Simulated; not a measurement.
# LiCoCl3: one candidate structure, part 2 of 4

Aim: relax LiCoCl3 from this start, cubic perovskite type (Pm-3m, No. 221), and see where it ends.

DFT PBE, scalar-relativistic, plane waves, PAW.

## (4) Full relaxation

The input, input.yaml:

```yaml
crystal:
  lattice:
    - [4.6411673333, 0.0, 0.0]
    - [0.0, 4.6411673333, 0.0]
    - [0.0, 0.0, 4.6411673333]
  atoms:
    - { symbol: Li, position: [0.0, 0.0, 0.0] }
    - { symbol: Co, position: [0.5, 0.5, 0.5], spin: 0.39 }
    - { symbol: Cl, position: [0.0, 0.5, 0.5] }
    - { symbol: Cl, position: [0.5, 0.0, 0.5] }
    - { symbol: Cl, position: [0.5, 0.5, 0.0] }
basis:
  ecutwfc: 420
kpoints:
  mp_grid: { grid: [8, 8, 8] }
hamiltonian:
  xc: pbe
scf:
  occupations: { method: gaussian, width: 0.1 }
output:
  forces: true
  stress: true
  eigenvalues: true
  populations: true
magnetization:
  spin_polarized: true
relax:
  adjacent_minimum: "off"
  f_tol: 0.01
  max_steps: 80
  cell: { stress_tol: 0.05 }
```

Started as:

```
$ dft run input.yaml --threads 1 --pin off --max-ram 2560MiB --backend cpu --events-out ev --progress --plain --runs-dir out
```

Output:

```text
Warning: RAYON_NUM_THREADS=1 ignored (pool sized by the plan → 1); use --threads N
Engine: dft, aarch64-unknown-linux-gnu
Pseudopotentials: kind: paw
Pseudopotential: Li, paw, valence charge 3, recommended cutoff 420 eV (normal), Li.paw
Pseudopotential: Co, paw, valence charge 17, recommended cutoff 420 eV (normal), Co.paw
Pseudopotential: Cl, paw, valence charge 7, recommended cutoff 420 eV (normal), Cl.paw
Functional definition: PBE
  parameter kappa = 0.804
  parameter beta = 0.06672455060314922
  exchange = pbe_x(kappa = kappa, mu = beta*pi^2/3)
  correlation = pbe_c(beta = beta)
Crystal: 5 atoms, lattice volume = 99.973 Å³
Basis set: ecut = 420 eV, 1935 PW (Γ), exchange–correlation on 64×64×64 points (8 copies of the dense FFT grid, shifted against one another)
Bands: 26, of which v1, the nominal top of the filled ones, is band 21 counted from 1 (20 counted from 0)
Symmetry: 48 space group operations
Space group: Pm-3m (ITA 221), of the structure as read, at distance tolerance 4.6e-5 Å
Magnetic group: BNS 221.92 (UNI 1594), of the structure as read, at distance tolerance 4.6e-5 Å
k-points: 35 of 512
Non-local potential: Li, projectors of the file, l = 0: 3, l = 1: 2, l = 2: 1
Non-local potential: Co, projectors of the file, l = 0: 3, l = 1: 2, l = 2: 3, l = 3: 1
Non-local potential: Cl, projectors of the file, l = 0: 2, l = 1: 2, l = 2: 2
PAW form: soft (Blöchl's): semilocal exchange-correlation on the pseudo side does not see the compensation charge
PAW one-centre angular grid: Li, 110 points (default); XC on 64 Gauss nodes
PAW one-centre angular grid: Co, 590 points (default); XC on 64 Gauss nodes
PAW one-centre angular grid: Cl, 110 points (default); XC on 64 Gauss nodes
Initial density: superposition of atomic densities (chi_scale 0.1, normalization cell, long waves kept (reshape's long-wave potential 0.01 eV rms))
Starting moments: Σ|m| = 0.39 μB on 1 of 5 sites
Initial wavefunctions: pseudopotential atomic-orbital guess
Functional: x = pbe(κ = 0.804, μ = 0.2195149727645171), c = pbe(β = 0.06672455060314922)
SCF iter   1: F=—  HF=-8572.838140 eV  |F-HF|=—  |Δ(HF+E_count)|=         —  Δρ=1.33e-1 (↑1.27e-1 ↓1.33e-1)  dr2=5.67e1  dr2_m=1.06e-2  M=0.355 μB ∫|m|=0.356 μB  β_m=0.30  ethr=3.10e-3  ⟨swp⟩=6.1  Hψ=8584  notcnv=0
Mixer restart at iter 1: flushing history
preconditioner: auto → Kerker (q_TF=auto, 2.352 Å⁻¹)  [metal: Δε(μ)=0.002 eV  Ē_g=9.355 eV  σ=0.100 eV  W_gap=0.01  n_scr=26 (ndim 8)  ℏωp=20.7 eV  f_vac=0.000  D(μ)=7.01/eV (n_scr^D=80)]
spin=Collinear: Kerker preconditioning applied to the charge; magnetization (m = ρ↑ − ρ↓) channel mixes plain (no charge-response kernel on spin).
SCF iter   2: F=—  HF=-8573.693236 eV  |F-HF|=—  |Δ(HF+E_count)|=   8.55e-1  Δρ=2.57e-2 (↑2.57e-2 ↓2.17e-2)  dr2=2.70e0  dr2_m=4.28e-2  M=0.576 μB ∫|m|=0.576 μB  β_m=0.31  ethr=3.10e-3  ⟨swp⟩=3.2  Hψ=5098  notcnv=0  defer=45
SCF iter   3: F=—  HF=-8573.247045 eV  |F-HF|=—  |Δ(HF+E_count)|=   4.46e-1  Δρ=1.88e-2 (↑1.88e-2 ↓1.68e-2)  dr2=1.53e0  dr2_m=3.83e-2  M=0.611 μB ∫|m|=0.611 μB  β_m=0.54  ethr=3.10e-3  ⟨swp⟩=2.2  Hψ=3069  notcnv=0  defer=46
SCF iter   4: F=—  HF=-8572.904827 eV  |F-HF|=—  |Δ(HF+E_count)|=   3.42e-1  Δρ=1.76e-2 (↑8.86e-3 ↓1.76e-2)  dr2=3.87e-1  dr2_m=2.38e-2  M=0.705 μB ∫|m|=0.712 μB  β_m=0.77  ethr=3.10e-3  ⟨swp⟩=2.9  Hψ=3666  notcnv=0  defer=55
SCF iter   5: F=—  HF=-8573.000736 eV  |F-HF|=—  |Δ(HF+E_count)|=   9.59e-2  Δρ=7.69e-3 (↑7.69e-3 ↓6.60e-3)  dr2=3.12e-2  dr2_m=3.94e-2  M=0.835 μB ∫|m|=0.852 μB  β_m=0.89  ethr=9.44e-4  ⟨swp⟩=2.0  Hψ=4149  notcnv=0  defer=54
SCF iter   6: F=—  HF=-8573.286463 eV  |F-HF|=—  |Δ(HF+E_count)|=         —  Δρ=3.83e-2 (↑3.83e-2 ↓3.55e-2)  dr2=1.14e-2  dr2_m=1.25e0  M=1.665 μB ∫|m|=1.670 μB  β_m=1.00  ethr=7.62e-5  ⟨swp⟩=2.2  Hψ=2950  notcnv=0  defer=54
Mixer restart at iter 6: flushing history
SCF iter   7: F=—  HF=-8573.136131 eV  |F-HF|=—  |Δ(HF+E_count)|=   1.50e-1  Δρ=9.05e-3 (↑5.06e-3 ↓9.05e-3)  dr2=2.13e-2  dr2_m=4.46e-2  M=1.770 μB ∫|m|=1.791 μB  β_m=0.89  ethr=1.22e-4  ⟨swp⟩=2.2  Hψ=3278  notcnv=0  defer=51
SCF iter   8: F=—  HF=-8573.145223 eV  |F-HF|=—  |Δ(HF+E_count)|=   9.09e-3  Δρ=6.22e-3 (↑6.22e-3 ↓1.02e-3)  dr2=1.78e-2  dr2_m=8.61e-3  M=1.802 μB ∫|m|=1.826 μB  β_m=0.94  ethr=5.19e-5  ⟨swp⟩=2.0  Hψ=3894  notcnv=0  defer=45
SCF iter   9: F=—  HF=-8573.151979 eV  |F-HF|=—  |Δ(HF+E_count)|=   6.76e-3  Δρ=8.19e-3 (↑2.41e-3 ↓8.19e-3)  dr2=6.16e-2  dr2_m=8.90e-3  M=1.881 μB ∫|m|=1.898 μB  β_m=0.45  ethr=4.34e-5  ⟨swp⟩=2.0  Hψ=3628  notcnv=0  defer=47  recentre
SCF iter  10: F=—  HF=-8573.138875 eV  |F-HF|=—  |Δ(HF+E_count)|=   1.31e-2  Δρ=1.81e-3 (↑1.81e-3 ↓5.13e-4)  dr2=1.11e-3  dr2_m=1.08e-3  M=1.846 μB ∫|m|=1.867 μB  β_m=0.78  ethr=4.34e-5  ⟨swp⟩=2.0  Hψ=3864  notcnv=0  defer=45
SCF iter  11: F=—  HF=-8573.138727 eV  |F-HF|=—  |Δ(HF+E_count)|=   1.48e-4  Δρ=4.73e-4 (↑4.73e-4 ↓3.19e-4)  dr2=7.54e-5  dr2_m=1.36e-4  M=1.864 μB ∫|m|=1.883 μB  β_m=0.87  ethr=2.70e-6  ⟨swp⟩=2.0  Hψ=3450  notcnv=0  defer=45
SCF iter  12: F=—  HF=-8573.138737 eV  |F-HF|=—  |Δ(HF+E_count)|=   9.58e-6  Δρ=1.40e-4 (↑5.17e-5 ↓1.40e-4)  dr2=1.65e-5  dr2_m=6.06e-6  M=1.875 μB ∫|m|=1.894 μB  β_m=0.94  ethr=1.84e-7  ⟨swp⟩=2.1  Hψ=2933  notcnv=0  defer=57
SCF iter  13: F=—  HF=-8573.138427 eV  |F-HF|=—  |Δ(HF+E_count)|=   3.10e-4  Δρ=4.26e-5 (↑3.08e-5 ↓4.26e-5)  dr2=2.63e-6  dr2_m=9.42e-7  M=1.879 μB ∫|m|=1.897 μB  β_m=0.97  ethr=4.03e-8  ⟨swp⟩=2.2  Hψ=2962  notcnv=0  defer=57
SCF iter  14: F=—  HF=-8573.138427 eV  |F-HF|=—  |Δ(HF+E_count)|=   4.63e-7  Δρ=6.34e-5 (↑2.50e-5 ↓6.34e-5)  dr2=1.44e-6  dr2_m=1.70e-6  M=1.880 μB ∫|m|=1.899 μB  β_m=0.98  ethr=6.42e-9  ⟨swp⟩=2.0  Hψ=3103  notcnv=0  defer=58
SCF iter  15: F=—  HF=-8573.138427 eV  |F-HF|=—  |Δ(HF+E_count)|=   1.40e-7  Δρ=2.29e-5 (↑7.89e-6 ↓2.29e-5)  dr2=2.47e-7  dr2_m=2.03e-7  M=1.880 μB ∫|m|=1.898 μB  β_m=0.99  ethr=3.52e-9  ⟨swp⟩=1.5  Hψ=2003  notcnv=0  defer=57
SCF iter  16: F=—  HF=-8573.138427 eV  |F-HF|=—  |Δ(HF+E_count)|=   2.29e-8  Δρ=5.94e-6 (↑3.56e-6 ↓5.94e-6)  dr2=7.69e-9  dr2_m=2.01e-8  M=1.880 μB ∫|m|=1.898 μB  β_m=1.00  ethr=6.02e-10  ⟨swp⟩=2.0  Hψ=2405  notcnv=0  defer=57
iter 17 did not close the SCF: its close was put off until two iterations running show no level that it waits for move by more than its bar (scf_convergence_deferred on its scf_iter line)
SCF iter  17: F=-8573.138427 eV  HF=-8573.138427 eV  |F-HF|=3.64e-12  |Δ(HF+E_count)|=  1.24e-10  Δρ=1.60e-6 (↑7.48e-7 ↓1.60e-6)  dr2=7.84e-10  dr2_m=1.20e-9  M=1.880 μB ∫|m|=1.898 μB  β_m=1.00  ethr=1.88e-11  ⟨swp⟩=5.7  Hψ=7008  notcnv=0
iter 18 did not close the SCF: its close was put off until two iterations running show no level that it waits for move by more than its bar (scf_convergence_deferred on its scf_iter line)
SCF iter  18: F=-8573.138427 eV  HF=-8573.138427 eV  |F-HF|=1.46e-11  |Δ(HF+E_count)|=  6.15e-10  Δρ=4.77e-7 (↑2.09e-7 ↓4.77e-7)  dr2=1.10e-10  dr2_m=9.79e-11  M=1.880 μB ∫|m|=1.898 μB  β_m=1.00  ethr=1.91e-12  ⟨swp⟩=1.0  Hψ=5155  notcnv=0
SCF iter  19: F=-8573.138427 eV  HF=-8573.138427 eV  |F-HF|=4.91e-11  |Δ(HF+E_count)|=  5.28e-11  Δρ=3.59e-7 (↑1.12e-7 ↓3.59e-7)  dr2=6.41e-11  dr2_m=4.70e-11  M=1.880 μB ∫|m|=1.898 μB  ethr=1.00e-12  ⟨swp⟩=1.0  Hψ=3927  notcnv=0
SCF 1 converged in 19 iterations: F = -8573.138427 eV  dr2 = 6.41e-11
relax step   1: F+E_penalty+E_count = -8573.13842730 eV  Δ(F+E_penalty+E_count) = +0.000e0 eV  max|allowed force component| = 1.790e-27 eV/Å  Δτ_max = 0.0000 Å  P = +2.714 GPa  Ω = 99.973 Å³  (19 SCF iters, dr2 threshold 1.00e-7 eV, accepted)
[... 18 lines left out ...]
relax step   2: F+E_penalty+E_count = -8573.18330244 eV  Δ(F+E_penalty+E_count) = -4.488e-2 eV  max|allowed force component| = 3.353e-29 eV/Å  Δτ_max = 0.0000 Å  P = +1.784 GPa  Ω = 103.070 Å³  energy of the carried Pulay correction = -4.376e-4 eV  (9 SCF iters, dr2 threshold 5.00e-7 eV, accepted)
[... 14 lines left out ...]
relax step   3: F+E_penalty+E_count = -8573.20063867 eV  Δ(F+E_penalty+E_count) = -1.734e-2 eV  max|allowed force component| = 1.363e-29 eV/Å  Δτ_max = 0.0000 Å  P = -0.769 GPa  Ω = 109.572 Å³  energy of the carried Pulay correction = -1.314e-3 eV  (8 SCF iters, dr2 threshold 5.00e-7 eV, accepted)
[... 15 lines left out ...]
relax step   4: F+E_penalty+E_count = -8573.20625154 eV  Δ(F+E_penalty+E_count) = -5.613e-3 eV  max|allowed force component| = 2.649e-29 eV/Å  Δτ_max = 0.0000 Å  P = -0.049 GPa  Ω = 107.528 Å³  energy of the carried Pulay correction = -1.045e-3 eV  (9 SCF iters, dr2 threshold 5.00e-7 eV, accepted)
[... 21 lines left out ...]
relax step   5: F+E_penalty+E_count = -8573.20765205 eV  Δ(F+E_penalty+E_count) = -1.401e-3 eV  max|allowed force component| = 2.131e-29 eV/Å  Δτ_max = 0.0000 Å  P = -0.027 GPa  Ω = 107.528 Å³  stress off target by 2.74e-2 GPa  SCF on the basis re-selected at this cell (its energy is not comparable with the rows above)  (16 SCF iters)
basis re-selected at this cell: Δ(F+E_penalty+E_count) = -1.401e-3 eV, ΔP = +0.022 GPa vs the last step (what re-selecting the basis moved, of the pressure what is left beyond the Pulay correction that the steps carried, after the strain that the cell walked since its last selection, with what the two solves' SCF thresholds leave and, on support functions, any second-order correction that the steps lacked; it is no measure of the basis error at this ecutwfc). This SCF's stress stands 2.74e-2 GPa from its target on what of the cell is left free (relax.cell.stress_tol is 5.00e-2 GPa) and its largest allowed force component is 2.13e-29 eV/Å (relax.f_tol is 1.00e-2 eV/Å): within both
SCF converged after 16 iterations
Magnetization: 2.2553 μB (21.6277 up, 19.3723 down)
Absolute magnetization: 2.2630 μB (∫|ρ↑−ρ↓|, with the PAW one-centre terms)
Spin contamination: 0.0276 ħ² per cell (⟨S²⟩ above its minimum at these occupations)
Per-site moments (μB) at R_I (Å): [(0.0011819613838992607, 1.3870209698594362), (2.0092670826759242, 0.9807719334355491), (0.0455751946628256, 0.9807719334355491), (0.045575194662824954, 0.9807719334355491), (0.04557519466282522, 0.9807719334355491)]
Free energy (F): -8573.207652 eV
Harris-Foulkes:  -8573.207652 eV  (|F-HF|=1.09e-11)
Internal energy: -8573.169280 eV  (E = F + TS)
E sigma→0 (E₀):  -8573.188466 eV
Entropy (-TS):   -0.038372 eV (-7.674 meV/atom)
Fermi energy:    4.247686 eV
--- Per-component energies (eV) ---
  E_band       = -620.662171
  E_kinetic    = 949.427212
  E_local      = -6039.940801  (includes V_loc(G=0)·N_el)
  E_nonlocal   = 517.236824
  E_hartree    = 2515.028531
  E_xc         = -487.174018
  E_vxc        = -579.853762  (∫ρ·V_xc dr)
  E_paw        = -3518.091063  (= ΣΔE_a)
  E_vpaw       = -497.589134  (= ΣTr[D̂ρ^β])
  E_aug_tail   = 0.000364  (compensation charges beyond the density's cutoff)
  E_ewald      = -2509.656330
  E_smearing   = -0.038372  (= −TS)
  E_closure    = 0.000000  (closes the sum)
  Σ components = -8573.207652   (vs F -8573.207652, Δ=0.00e0)
--- Forces (eV/Å), atoms counted from 1 ---
  atom   1  Li     0.00000000     0.00000000     0.00000000
  atom   2  Co     0.00000000     0.00000000     0.00000000
  atom   3  Cl     0.00000000    -0.00000000     0.00000000
  atom   4  Cl    -0.00000000     0.00000000    -0.00000000
  atom   5  Cl     0.00000000    -0.00000000     0.00000000
  max |Σ_I F_I| component: 1.97e-29 eV/Å
--- Stress (GPa, compression-positive) ---
       -0.027350      -0.000000       0.000000
       -0.000000      -0.027350       0.000000
        0.000000       0.000000      -0.027350
  P = ⅓ Tr σ = -0.0274 GPa (-0.274 kbar)
--- Band table (eV; the first three rows and the last of 70) ---
  k-point 0 ↑: bands = ["-91.8381", "-55.1300", "-55.1300", "-55.1300", "-43.3538", "-11.5128", "-10.3570", "-10.3570", "-0.6887", "-0.6887", "-0.6887", "1.8156", "1.8156", "1.9142", "1.9142", "1.9142", "2.1021", "2.1021", "2.1021", "2.2316", "2.2316", "2.2316", "6.8283", "7.2685", "11.2216", "11.2216"]
[... 3 lines left out ...]
--- Relaxed structure (4 steps of the walk, 4 accepted, 1 SCFs on fresh bases) ---
  F+E_penalty+E_count = -8573.20765205 eV   max|allowed force component| = 2.131e-29 eV/Å   (the final SCF, on the basis selected at the relaxed cell)
  cell:  # Å, volume = 107.5282 Å³
    - [4.755257859081451, 2.307103579213876e-33, -2.5679065925163148e-34]
    - [2.1787082495880606e-33, 4.755257859081451, 6.419766481290786e-35]
    - [2.567906592516314e-34, -6.419766481290786e-35, 4.755257859081451]
  atoms:
    - { symbol: Li, position: [2.2131557940327521e-35, 9.405912120358867e-35, 2.766444741277777e-35] }
    - { symbol: Co, position: [0.5, 0.5, 0.5] }
    - { symbol: Cl, position: [-6.086178430266605e-35, 0.5, 0.5] }
    - { symbol: Cl, position: [0.5, -9.959201068390032e-35, 0.5] }
    - { symbol: Cl, position: [0.5, 0.5, 2.4508049647425893e-45] }
--- Löwdin populations: 5 sites ---
  site symbol       q [e]    m [muB]
     0     Li      2.2469     0.0009
     1     Co     16.0883     2.0321
     2     Cl      7.4858     0.0701
     3     Cl      7.4858     0.0701
     4     Cl      7.4858     0.0701
  spilling = 0.005057 (of n_electrons = 41.000000)
```

It took 82 s on 1 thread of Arm Neoverse V1, shared host; peak memory 0.47 GiB.

Relaxation path:

| step | E - E(step 1) (eV/cell) | largest force component (eV/Å) | pressure (GPa) | volume (Å³) |
| --- | --- | --- | --- | --- |
| 1 | 0.0000 | 0.0000 | 2.71 | 99.97 |
| 2 | -0.0449 | 0.0000 | 1.78 | 103.07 |
| 3 | -0.0622 | 0.0000 | -0.77 | 109.57 |
| 4 | -0.0678 | 0.0000 | -0.05 | 107.53 |
| 5 | -0.0692 | 0.0000 | -0.03 | 107.53 |

Step 1 is the start. Step 5 repeats the geometry before it on a plane-wave basis chosen anew for that cell, so its energy need not be comparable with the rows above.

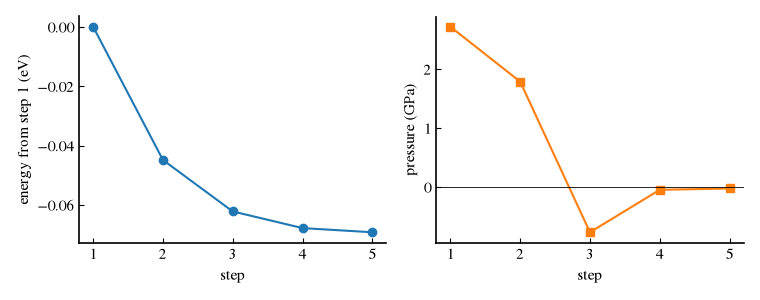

Energy and pressure along the relaxation.

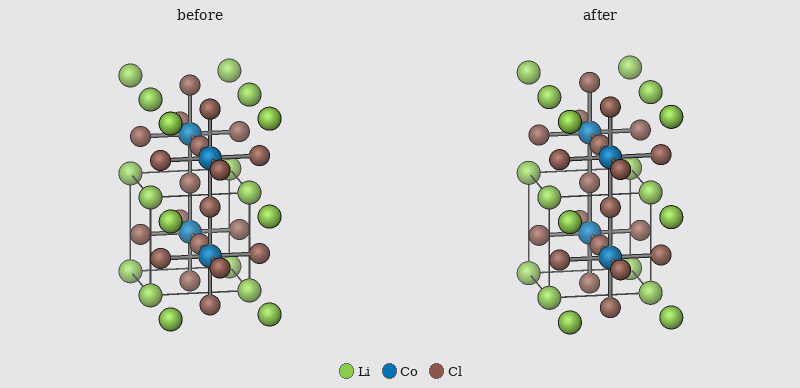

Before and after, at one scale.

|  | before | after | change |
| --- | --- | --- | --- |
| a (Å) | 4.641 | 4.755 | +2.5 % |
| b (Å) | 4.641 | 4.755 | +2.5 % |
| c (Å) | 4.641 | 4.755 | +2.5 % |
| volume (Å³/atom) | 19.99 | 21.51 | +7.6 % |
| shortest distance (Å) | 2.321 | 2.378 | +2.5 % |
| space group (0.01 Å) | Pm-3m | Pm-3m | same |

Forces and stress were held to the start's 48 operations: a distortion of lower symmetry was not tested.

By site:

```
atom  moment in the atom's sphere (μB)  Löwdin electrons
 Li1                              0.00              2.25
 Co2                              2.01             16.09
 Cl3                              0.05              7.49
 Cl4                              0.05              7.49
 Cl5                              0.05              7.49
```

The Löwdin counts miss 0.21 of the 41 electrons, which the atomic orbitals do not span, so they are no charges.

## (5) Relaxation repeated from the new cell

input.yaml, as its differences from that of step 4:

```diff
@@ -2,8 +2,8 @@
   lattice:
-    - [4.6411673333, 0.0, 0.0]
-    - [0.0, 4.6411673333, 0.0]
-    - [0.0, 0.0, 4.6411673333]
+    - [4.7552578591, 0.0, 0.0]
+    - [0.0, 4.7552578591, 0.0]
+    - [0.0, 0.0, 4.7552578591]
   atoms:
     - { symbol: Li, position: [0.0, 0.0, 0.0] }
-    - { symbol: Co, position: [0.5, 0.5, 0.5], spin: 0.39 }
+    - { symbol: Co, position: [0.5, 0.5, 0.5], spin: 2.21 }
     - { symbol: Cl, position: [0.0, 0.5, 0.5] }
```

Started as:

```
$ dft run input.yaml --threads 1 --pin off --max-ram 2560MiB --backend cpu --events-out ev --progress --plain --runs-dir out
```

Output (excerpt; [...] marks lines left out):

```text
Warning: RAYON_NUM_THREADS=1 ignored (pool sized by the plan → 1); use --threads N
[...]
[... 5 set-up lines as earlier in the session ...]
[...]
Crystal: 5 atoms, lattice volume = 107.528 Å³
[...]
    - [0.0, 0.0, 4.7552578591]
  atoms:
    - { symbol: Li, position: [0.0, 0.0, 0.0] }
    - { symbol: Co, position: [0.5, 0.5, 0.5] }
    - { symbol: Cl, position: [0.0, 0.5, 0.5] }
    - { symbol: Cl, position: [0.5, 0.0, 0.5] }
    - { symbol: Cl, position: [0.5, 0.5, 0.0] }
--- Löwdin populations: 5 sites ---
  site symbol       q [e]    m [muB]
     0     Li      2.2469     0.0009
     1     Co     16.0883     2.0321
     2     Cl      7.4858     0.0701
     3     Cl      7.4858     0.0701
     4     Cl      7.4858     0.0701
  spilling = 0.005057 (of n_electrons = 41.000000)
```

Wall time 33 s (1 thread of Arm Neoverse V1, shared host); peak memory 0.47 GiB.

Step by step:

```
step  E - E(step 1) (eV/cell)  largest force component (eV/Å)  pressure (GPa)  volume (Å³)
   1                   0.0000                          0.0000           -0.03       107.53
   2                   0.0000                          0.0000           -0.03       107.53
```

Step 1 is the start. Step 2 repeats the geometry before it on a plane-wave basis chosen anew for that cell, so its energy need not be comparable with the rows above.

|  | before | after | change |
| --- | --- | --- | --- |
| a (Å) | 4.755 | 4.755 | 0.0 % |
| b (Å) | 4.755 | 4.755 | 0.0 % |
| c (Å) | 4.755 | 4.755 | 0.0 % |
| volume (Å³/atom) | 21.51 | 21.51 | 0.0 % |
| shortest distance (Å) | 2.378 | 2.378 | 0.0 % |
| space group (0.01 Å) | Pm-3m | Pm-3m | same |

Forces and stress were held to the start's 48 operations: a distortion of lower symmetry was not tested.

Per atom:

```
atom  moment in the atom's sphere (μB)  Löwdin electrons
 Li1                              0.00              2.25
 Co2                              2.01             16.09
 Cl3                              0.05              7.49
 Cl4                              0.05              7.49
 Cl5                              0.05              7.49
```

The Löwdin counts miss 0.21 of the 41 electrons, which the atomic orbitals do not span, so they are no charges.

(Continued in part 3 of 4.)
